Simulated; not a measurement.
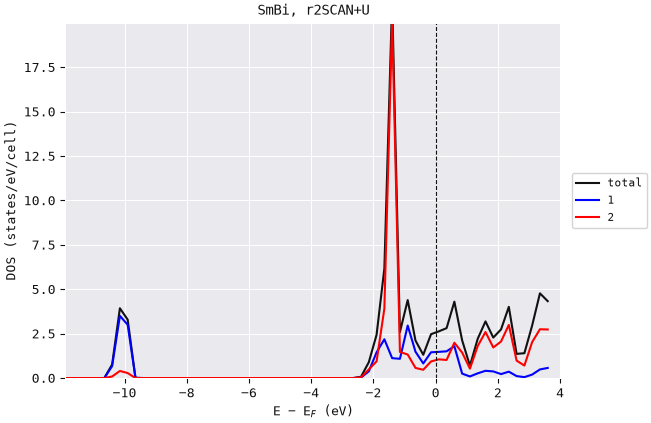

Density of states. Energies are counted from the Fermi level. The partial curves are projected on Löwdin-orthogonalised atomic shells.

Structure: SmBi (slab), 2 atoms in the cell.

Method: DFT with r2SCAN, PAW plane waves, Ueff = 5.33 eV on Sm f, no spin polarisation, 5×5×1 k mesh, 500 eV cutoff, cold smearing of 0.032 eV.

Question: Assign each number in the legend. The candidates: Bi, Sm.

Answer: 1 is Bi; 2 is Sm.

Question: Metal or insulator, and how many states lie at the Fermi level?

Answer: It is a metal. The density of states at the Fermi level is about 2.5 per eV and cell (mean within 0.25 eV), or 1.3 per atom.

The open f shell carries no moment in this run, so this isn't likely the ground state. This magnetic state lies 2793 meV an atom above the lowest one found. The atoms aren't at rest in this cell (largest force 0.9 eV/Å), so the relaxed material can differ. Spin-orbit coupling is left out, which matters for Bi and Sm.

The run behind this (2 atoms in its input) took 96 s on one thread (processor not recorded). The program was a development build.
